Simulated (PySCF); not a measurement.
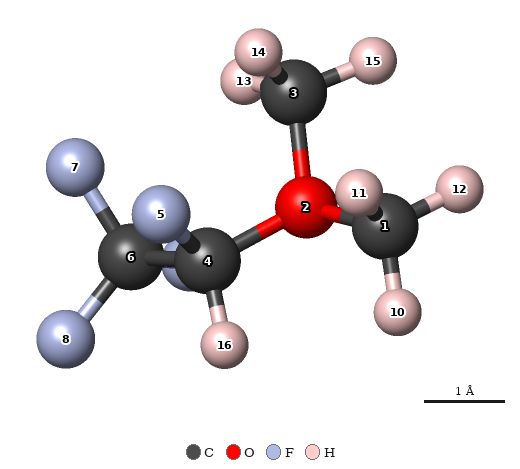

The structure as given in the input (ball-and-stick view, seen at a tilt; atoms are numbered from 1 in the order of the input).

**Spin–spin coupling calculation of C$_{4}$H$_{7}$F$_{4}$O (charge +1)**

C$_{4}$H$_{7}$F$_{4}$O, charge +1, computed with B97-D/6-31G* indirect spin-spin coupling, non-relativistic, gas phase (PySCF 2.14.0).

The geometry comes from this level: GFN2-xTB. Figures and captions count atoms from 1; the log counts them from 0 in places.

## The input
```
{"job": {"kind": "j", "xc": "B97-D", "basis": "6-31G*"}, "charge": 1, "multiplicity": 1}
C     -1.625804    -0.365515    -0.906661
O     -0.515388    -0.316212     0.040560
C     -0.765510     0.675385     1.088213
C      0.741162    -0.134704    -0.630531
F      0.778574     1.097135    -1.156404
C      1.942404    -0.342821     0.359323
F      2.221938     0.765586     1.024392
F      3.005256    -0.734410    -0.311210
F      1.607861    -1.287668     1.237671
H     -1.446360    -1.175475    -1.613380
H     -1.737405     0.582599    -1.436106
H     -2.529034    -0.588068    -0.339756
H     -0.002486     0.585870     1.860572
H     -0.773266     1.688557     0.681226
H     -1.731712     0.437343     1.530848
H      0.822171    -0.878658    -1.440167
```

The first line tells a small driver script what to run in PySCF; the rest is the geometry in Å.

Machine: 1 CPU thread, shared host.

Launch command:
```bash
OMP_NUM_THREADS=1 python <driver script> task.json out
```

## Log
```
coarse grid: 14120 points
cycle   1  E = -630.3054556217  dE =  1.568e+00  |g| = 1.175e+00  |ddm| = 3.656e+00
cycle   2  E = -629.5413619654  dE =  7.641e-01  |g| = 2.492e+00  |ddm| = 2.369e+00
cycle   3  E = -630.5352606866  dE = -9.939e-01  |g| = 1.680e-01  |ddm| = 1.703e+00
cycle   4  E = -630.5373035786  dE = -2.043e-03  |g| = 1.357e-01  |ddm| = 2.155e-01
cycle   5  E = -630.5404372159  dE = -3.134e-03  |g| = 2.352e-02  |ddm| = 1.028e-01
cycle   6  E = -630.5405433782  dE = -1.062e-04  |g| = 6.966e-03  |ddm| = 1.981e-02
cycle   7  E = -630.5405513681  dE = -7.990e-06  |g| = 1.573e-03  |ddm| = 4.806e-03
final grid: 140064 points
cycle   8  E = -630.5210144755  dE = -9.409e-06  |g| = 2.582e-02  |ddm| = 4.443e-02
cycle   9  E = -630.5207257811  dE =  2.887e-04  |g| = 4.893e-02  |ddm| = 4.678e-02
cycle  10  E = -630.5211173744  dE = -3.916e-04  |g| = 3.759e-03  |ddm| = 3.223e-02
cycle  11  E = -630.5211198595  dE = -2.485e-06  |g| = 7.061e-04  |ddm| = 2.938e-03
cycle  12  E = -630.5211199526  dE = -9.313e-08  |g| = 7.577e-05  |ddm| = 5.246e-04
cycle  13  E = -630.5211199534  dE = -7.960e-10  |g| = 4.564e-05  |ddm| = 8.273e-05
cycle  14  E = -630.5211199538  dE = -3.499e-10  |g| = 7.864e-06  |ddm| = 3.318e-05
```

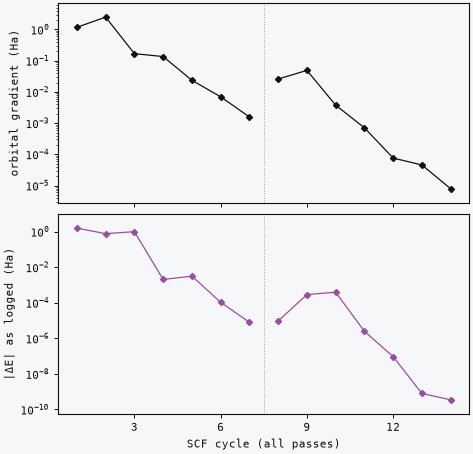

Convergence of the self-consistent field: orbital gradient and size of the energy change against the SCF cycle. The dotted line marks the change from a coarse to the final integration grid. The first 7 cycles use a coarse grid, the final grid takes over at cycle 8, and the field converges after 14 cycles in all.

```
converged SCF energy = -630.5211199538

Indirect spin-spin couplings (Hz)
  i      j    bonds     total        FC       PSO       DSO        SD
  0 C    4 F    3      3.594     3.693    -0.025     0.054    -0.128
  0 C    6 F    4      1.994     2.103     0.166    -0.288     0.013
  0 C    7 F    4      0.782     0.668     0.138    -0.253     0.229
  0 C    8 F    4     -0.333    -0.262     0.115    -0.194     0.008
  0 C    9 H    1    159.012   158.570    -0.374     0.816         -
  0 C   10 H    1    164.425   163.992    -0.420     0.852         -
  0 C   11 H    1    159.490   159.066    -0.372     0.797         -
  0 C   12 H    3      6.378     6.574     0.302    -0.498         -
  0 C   13 H    3      0.810     0.826    -0.025     0.008         -
  0 C   14 H    3      1.727     1.679    -0.050     0.098         -
  0 C   15 H    3      2.025     1.903    -0.087     0.208         -
  1 O    4 F    2    -20.868    -8.410    -5.976    -0.087    -6.395
  1 O    6 F    3      1.157     0.564     0.432    -0.015     0.176
  1 O    7 F    3     -4.883    -4.267    -0.389     0.124    -0.351
  1 O    8 F    3     -0.458    -1.148     0.977    -0.201    -0.085
  1 O    9 H    2     -4.769    -4.407    -0.332    -0.031         -
  1 O   10 H    2      0.995     1.178    -0.187     0.004         -
  1 O   11 H    2     -5.928    -5.516    -0.376    -0.035         -
  1 O   12 H    2     -5.203    -4.864    -0.253    -0.086         -
  1 O   13 H    2      1.179     1.387    -0.188    -0.020         -
  1 O   14 H    2     -5.460    -5.022    -0.387    -0.052         -
  1 O   15 H    2     -8.307    -8.316     0.115    -0.107         -
  2 C    4 F    3      7.093     6.918    -0.021     0.125     0.071
  2 C    6 F    4      5.727     5.893    -0.147     0.229    -0.248
  2 C    8 F    4      2.117     1.882     0.410     0.127    -0.303
  2 C    9 H    3      5.755     5.973     0.309    -0.527         -
  2 C   10 H    3      1.072     1.073    -0.040     0.038         -
  2 C   11 H    3      1.319     1.279    -0.049     0.089         -
  2 C   12 H    1    160.817   160.341    -0.516     0.991         -
  2 C   13 H    1    164.326   163.863    -0.484     0.946         -
  2 C   14 H    1    158.219   157.759    -0.405     0.865         -
  2 C   15 H    3      3.769     3.970     0.323    -0.523         -
  3 C    4 F    1   -303.589  -292.941   -19.166     1.342     7.176
  3 C    6 F    2     33.910    29.904     1.122     0.279     2.606
  3 C    7 F    2     54.920    55.210    -0.912     0.330     0.291
  3 C    8 F    2     43.278    43.449    -0.923     0.353     0.399
  3 C    9 H    3      1.378     1.343    -0.246     0.281         -
  3 C   10 H    3      0.900     0.965    -0.189     0.124         -
  3 C   11 H    3      5.862     6.077     0.197    -0.413         -
  3 C   12 H    3      0.351     0.345    -0.217     0.223         -
  3 C   13 H    3      1.432     1.458    -0.150     0.124         -
  3 C   14 H    3      4.726     4.925     0.224    -0.423         -
  3 C   15 H    1    195.949   195.361    -1.114     1.702         -
  4 F    5 C    2     22.714    23.063    -1.928     0.432     1.147
  4 F    6 F    3     -8.960     1.610   -13.991     0.749     2.671
  4 F    7 F    3     -7.928     0.826    -2.552    -0.117    -6.085
  4 F    8 F    3      8.981    -1.208    -2.594    -1.306    14.089
  4 F    9 H    4      0.498     0.057     1.121    -0.386    -0.294
  4 F   10 H    4      2.407     1.811    -0.486     1.343    -0.262
  4 F   11 H    4      0.294     0.838     0.868    -1.361    -0.052
  4 F   12 H    4      0.477     0.327     0.719    -0.240    -0.330
  4 F   13 H    4      2.540     1.964    -0.851     1.662    -0.235
  4 F   14 H    4      1.624     2.165     0.865    -1.327    -0.079
  4 F   15 H    2     40.557    43.234     0.380    -0.239    -2.817
  5 C    6 F    1   -291.480  -264.506   -32.633     1.698     3.961
  5 C    7 F    1   -284.359  -254.748   -34.677     1.642     3.423
  5 C    8 F    1   -295.239  -272.321   -29.621     1.679     5.025
  5 C   10 H    4     -0.335    -0.300     0.142    -0.177         -
  5 C   11 H    4      1.004     1.068     0.163    -0.227         -
  5 C   14 H    4     -0.250    -0.175     0.115    -0.190         -
  5 C   15 H    2      0.269     0.004    -0.260     0.525         -
  6 F    7 F    2     76.692    73.926   -38.075    -0.082    40.924
  6 F    8 F    2     82.770    63.566   -25.126     0.066    44.265
  6 F    9 H    5     -0.367     0.062     0.681    -1.170     0.060
  6 F   10 H    5     -0.389    -0.076     0.517    -0.817    -0.012
  6 F   12 H    5      4.950     4.518    -2.036     2.368     0.100
  6 F   14 H    5      2.743     2.938     0.544    -0.829     0.089
  6 F   15 H    3      4.497     4.852     1.273    -1.745     0.117
  7 F    8 F    2    113.653    76.656    -9.591    -0.085    46.673
  7 F    9 H    5     -0.285    -0.131     0.329    -0.455    -0.028
  7 F   10 H    5     -0.437    -0.154     0.604    -0.980     0.093
  7 F   11 H    5      0.295     0.726     0.703    -1.157     0.023
  7 F   12 H    5     -0.613     0.471     0.136    -1.147    -0.073
  7 F   13 H    5     -0.661    -0.007     0.557    -1.201    -0.010
  7 F   14 H    5     -0.228     0.527     0.700    -1.443    -0.012
  7 F   15 H    3     -0.691    -0.275    -0.809     1.141    -0.748
  8 F    9 H    5     -0.201     0.041     0.132    -0.346    -0.028
  8 F   11 H    5     -0.474    -0.193     0.323    -0.595    -0.010
  8 F   12 H    5      3.103     2.561    -1.349     1.907    -0.016
  8 F   14 H    5     -0.510    -0.305     0.217    -0.382    -0.039
  8 F   15 H    3     -2.032    -2.019     0.395    -0.079    -0.329
  9 H   10 H    2    -12.632   -11.476     1.060    -2.215         -
  9 H   11 H    2    -16.453   -15.238     1.041    -2.256         -
  9 H   12 H    4      2.217     2.953     1.203    -1.939         -
  9 H   13 H    4     -1.058    -0.311     1.014    -1.760         -
  9 H   14 H    4     -0.286     0.398     0.894    -1.578         -
  9 H   15 H    4      0.571    -0.276    -1.685     2.532         -
 10 H   11 H    2    -13.086   -11.914     1.096    -2.269         -
 10 H   12 H    4     -1.021    -0.309     0.962    -1.674         -
 10 H   13 H    4      0.656     0.250    -1.074     1.480         -
 11 H   12 H    4     -0.381     0.227     0.765    -1.373         -
 11 H   14 H    4      0.470    -0.233    -1.374     2.077         -
 11 H   15 H    4     -0.476     0.135     0.794    -1.405         -
 12 H   13 H    2    -12.885   -11.923     0.705    -1.667         -
 12 H   14 H    2    -16.986   -15.950     0.752    -1.789         -
 12 H   15 H    4     -1.147    -0.421     1.062    -1.787         -
 13 H   14 H    2    -13.088   -11.972     0.978    -2.094         -
 13 H   15 H    4     -1.340    -0.590     1.094    -1.844         -
```

## Summary

| quantity | value |
| --- | --- |
| outcome | converged |
| total energy | −630.521120 hartree |
| HOMO | −13.44 eV |
| LUMO | −5.52 eV |
| wall time | 36 s |
| peak memory | 0.5 GiB |

Settings chosen away from the usual ones: B97-D/6-31G*.

Hardware used: one thread of Arm Neoverse V1. The machine was shared with other jobs.
